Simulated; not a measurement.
## Two runs on C7H10Ge

System: C7H10Ge, multiplicity 3.
Method of the first run: UKS PBE0-D4/def2-TZVP.

The geometry comes from this level: PBE0-D4/def2-SVP. Text and figures count atoms from 1; the logs count them from 0 in places.

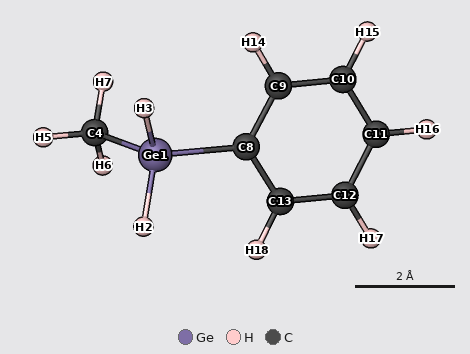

The structure as given in the input (ball-and-stick view, seen at a tilt; atoms are numbered from 1 in the order of the input). Sticks mark near contacts. Bond lengths as drawn: C–C 1.39 to 1.40 Å, C–Ge 1.95 Å, C–H 1.09 to 1.10 Å and Ge–H 1.54 Å.

### Input file, the first run
```yaml
crystal:
  periodic: [false, false, false]
  atoms:
    - {symbol: Ge, position_ang: [1.159967, 1.415343, 0.825219]}
    - {symbol: H, position_ang: [1.160592, 1.409507, 2.368914]}
    - {symbol: H, position_ang: [2.616923, 1.429141, 0.314513]}
    - {symbol: C, position_ang: [0.216069, 2.993997, 0.165607]}
    - {symbol: H, position_ang: [0.701485, 3.915623, 0.518844]}
    - {symbol: H, position_ang: [-0.825587, 2.985596, 0.518442]}
    - {symbol: H, position_ang: [0.210383, 2.998129, -0.934279]}
    - {symbol: C, position_ang: [0.285658, -0.210490, 0.199158]}
    - {symbol: C, position_ang: [0.580594, -0.742684, -1.063641]}
    - {symbol: C, position_ang: [-0.068949, -1.885514, -1.528324]}
    - {symbol: C, position_ang: [-1.024230, -2.516595, -0.732566]}
    - {symbol: C, position_ang: [-1.325017, -2.002933, 0.528070]}
    - {symbol: C, position_ang: [-0.673263, -0.859499, 0.988827]}
    - {symbol: H, position_ang: [1.331592, -0.261001, -1.697791]}
    - {symbol: H, position_ang: [0.172858, -2.287388, -2.515825]}
    - {symbol: H, position_ang: [-1.532690, -3.414110, -1.094148]}
    - {symbol: H, position_ang: [-2.070608, -2.497164, 1.156525]}
    - {symbol: H, position_ang: [-0.915775, -0.469967, 1.982443]}
basis:
  gaussian: {orbitals: def2-TZVP}
magnetization: {spin_polarized: true, initial_magnetization: 2}
hamiltonian: {xc: pbe0, dispersion: d4}
scf: {omitted_lower_state_checks: [starts]}
output: {orbitals: {seedname: orbitals}}
```

Launched with:
```bash
dft run in.yaml --threads 2 --pin off --events-out ev --progress --plain --max-ram 32768MiB --backend cuda --devices 0, --max-vram 18GiB
```

Hardware: 2 CPU threads, shared host.

### Output (the first run)
```
Functional definition: PBE0
  parameter a = 0.25
  parameter kappa = 0.804
  parameter beta = 0.06672455060314922
  exchange = (1 - a)*pbe_x(kappa = kappa, mu = beta*pi^2/3) + a*exact_x
  correlation = pbe_c(beta = beta)
these checks for a lower state are left out or cut short: starts
2101 factors; their error is unknown
mean field evaluation 1: about -63895.6497 eV, gradient 6.7e1 eV
mean field evaluation 2: about -63699.3842 eV, gradient 1.8e2 eV
mean field evaluation 4: about -63915.1013 eV, gradient 3.3e1 eV
mean field evaluation 8: about -63922.2999 eV, gradient 7.5e-1 eV
mean field evaluation 16: about -63922.2965 eV, gradient 7.9e-2 eV
mean field -63922.61506813 eV, -2349.1127754489 hartree, gradient 2.4e-5 eV, S^2 2.062512; 0 other end points of the search recorded, 0 dependent functions left out
reference -63922.61510879 eV, -2349.1127769434 hartree; 43, 41 occupied and 282, 284 virtual orbitals, 2101 factors
Total energy: -63923.04559546 eV, -2349.1285970366 hartree
Checks for a lower state left out: starts
```

The input of the second run differs as follows (lines with − go, lines with + come):
```diff
-magnetization: {spin_polarized: true, initial_magnetization: 2}
+total_charge: 1
+magnetization: {spin_polarized: true, initial_magnetization: 1}
```

How does the second run compare with the first run?

The total energies belong to different systems, so their difference says nothing on which is more stable or more accurate. The HOMO goes from −3.07 to −12.58 eV. The LUMO goes from −4.58 to −10.56 eV. Where the LUMO lies below the HOMO, the two belong to different spins, or the levels aren't filled from the bottom.

### Output (the second run)
```
Functional definition: PBE0
  parameter a = 0.25
  parameter kappa = 0.804
  parameter beta = 0.06672455060314922
  exchange = (1 - a)*pbe_x(kappa = kappa, mu = beta*pi^2/3) + a*exact_x
  correlation = pbe_c(beta = beta)
these checks for a lower state are left out or cut short: starts
2101 factors; their error is unknown
mean field evaluation 1: about -63891.2607 eV, gradient 7.0e1 eV
mean field evaluation 2: about -63783.5720 eV, gradient 1.4e2 eV
mean field evaluation 4: about -63914.4203 eV, gradient 2.2e1 eV
mean field evaluation 8: about -63917.4359 eV, gradient 9.9e-1 eV
mean field evaluation 16: about -63917.4296 eV, gradient 5.0e-1 eV
mean field evaluation 32: about -63917.8981 eV, gradient 1.6e-5 eV
mean field -63917.89807576 eV, -2348.9394291767 hartree, gradient 3.6e-6 eV, S^2 0.764218; 0 other end points of the search recorded, 0 dependent functions left out
reference -63917.89811545 eV, -2348.9394306354 hartree; 42, 41 occupied and 283, 284 virtual orbitals, 2101 factors
Total energy: -63918.29243319 eV, -2348.9539215449 hartree
Checks for a lower state left out: starts
```

### The two runs side by side

| quantity | the first run | the second run |
| --- | --- | --- |
| outcome | converged | converged |
| total energy (hartree) | −2349.128597 | −2348.953922 |
| HOMO (eV) | −3.07 | −12.58 |
| LUMO (eV) | −4.58 | −10.56 |
| ⟨S²⟩ | 2.063 | 0.764 |
| basis functions | 325 | 325 |
| wall time (shared host) | 12 s | 16 s |

Hardware used for the timed runs behind this: one NVIDIA H100 GPU, with 2 threads of AMD EPYC 7R13. The machines and some GPUs were shared with other jobs. The program was a development build.
